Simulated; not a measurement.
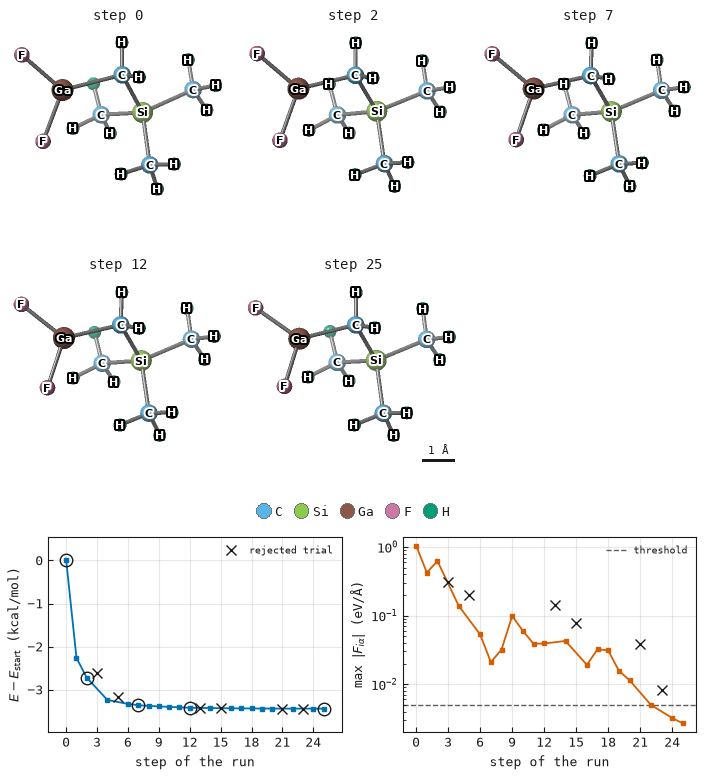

Frames of a relaxation of C4H11F2GaSi, marked on the history of the run. Style: ball-and-stick. Shown at a tilt.

The start comes from GFN2-xTB.

These are results of RKS PBE0-D4/def2-TZVP, not measurements. Settings: force threshold 0.005 eV/Å; at most 150 steps.

What happens along the run?

The atom that moves furthest after the best rigid fit is an F atom (0.84 Å). Largest moves by element: F 0.84 Å, H 0.18 Å, Ga 0.12 Å, C 0.10 Å, Si 0.06 Å. Among the contacts that change: C–Ga 2.020 → 1.927 Å, C–Si 1.907 → 1.871 Å, C–Si 1.924 → 1.889 Å, F–Ga 1.766 → 1.748 Å. Among the angles between lasting bonds that change: Si–C–Ga 107.3° → 111.0°, Si–C–H 109.4° → 112.0°, Si–C–H 112.3° → 109.7°. Among other motions, groups turn about C–Ga by about 30°. The energy falls by 3.44 kcal/mol in 19 accepted moves (25 points after the start). Largest force component: 1 eV/Å at the start, 0.0027 eV/Å at the end. The line search rejected the trial steps at points 3, 5, 13, 15, 21, 23 of the run, counted from 0. From step 0 to 2: an F atom moves most (0.22 Å), energy −2.72 kcal/mol. From step 2 to 7: an F atom moves most (0.15 Å), energy −0.64 kcal/mol. From step 7 to 12: an F atom moves most (0.25 Å), energy −0.06 kcal/mol. From step 12 to 25: an F atom moves most (0.25 Å), energy −0.02 kcal/mol.

```json
{"step": "0", "E − E(0), kcal/mol": "0.00", "largest force component, eV/Å": "1.0428", "note": ""}
{"step": "1", "E − E(0), kcal/mol": "-2.26", "largest force component, eV/Å": "0.4238", "note": ""}
{"step": "2", "E − E(0), kcal/mol": "-2.72", "largest force component, eV/Å": "0.6207", "note": ""}
{"step": "3", "E − E(0), kcal/mol": "-2.61", "largest force component, eV/Å": "0.3114", "note": "rejected"}
{"step": "4", "E − E(0), kcal/mol": "-3.24", "largest force component, eV/Å": "0.1377", "note": ""}
{"step": "5", "E − E(0), kcal/mol": "-3.16", "largest force component, eV/Å": "0.2012", "note": "rejected"}
{"step": "6", "E − E(0), kcal/mol": "-3.33", "largest force component, eV/Å": "0.0530", "note": ""}
{"step": "7", "E − E(0), kcal/mol": "-3.36", "largest force component, eV/Å": "0.0210", "note": ""}
{"step": "8", "E − E(0), kcal/mol": "-3.37", "largest force component, eV/Å": "0.0320", "note": ""}
{"step": "9", "E − E(0), kcal/mol": "-3.39", "largest force component, eV/Å": "0.0987", "note": ""}
{"step": "10", "E − E(0), kcal/mol": "-3.40", "largest force component, eV/Å": "0.0599", "note": ""}
{"step": "11", "E − E(0), kcal/mol": "-3.41", "largest force component, eV/Å": "0.0389", "note": ""}
{"step": "12", "E − E(0), kcal/mol": "-3.42", "largest force component, eV/Å": "0.0392", "note": ""}
{"step": "13", "E − E(0), kcal/mol": "-3.41", "largest force component, eV/Å": "0.1406", "note": "rejected"}
{"step": "14", "E − E(0), kcal/mol": "-3.43", "largest force component, eV/Å": "0.0427", "note": ""}
{"step": "15", "E − E(0), kcal/mol": "-3.42", "largest force component, eV/Å": "0.0772", "note": "rejected"}
{"step": "16", "E − E(0), kcal/mol": "-3.43", "largest force component, eV/Å": "0.0192", "note": ""}
{"step": "17", "E − E(0), kcal/mol": "-3.43", "largest force component, eV/Å": "0.0324", "note": ""}
{"step": "18", "E − E(0), kcal/mol": "-3.44", "largest force component, eV/Å": "0.0310", "note": ""}
{"step": "19", "E − E(0), kcal/mol": "-3.44", "largest force component, eV/Å": "0.0157", "note": ""}
{"step": "20", "E − E(0), kcal/mol": "-3.44", "largest force component, eV/Å": "0.0114", "note": ""}
{"step": "21", "E − E(0), kcal/mol": "-3.44", "largest force component, eV/Å": "0.0382", "note": "rejected"}
{"step": "22", "E − E(0), kcal/mol": "-3.44", "largest force component, eV/Å": "0.0050", "note": ""}
{"step": "23", "E − E(0), kcal/mol": "-3.44", "largest force component, eV/Å": "0.0084", "note": "rejected"}
{"step": "24", "E − E(0), kcal/mol": "-3.44", "largest force component, eV/Å": "0.0032", "note": ""}
{"step": "25", "E − E(0), kcal/mol": "-3.44", "largest force component, eV/Å": "0.0027", "note": ""}
```

Timing: the PBE0-D4/def2-TZVP relaxation behind this (19 atoms in its input) took 1.8 min of wall time on one NVIDIA H100 GPU, with 4 threads of AMD EPYC 7R13. Command: `dft run in.yaml --threads 4 --pin off --events-out ev --progress --plain --max-ram 66560MiB --backend cuda --devices 0, --max-vram 37GiB`. The host and GPU were shared, so the time is rough. The program was a development build.
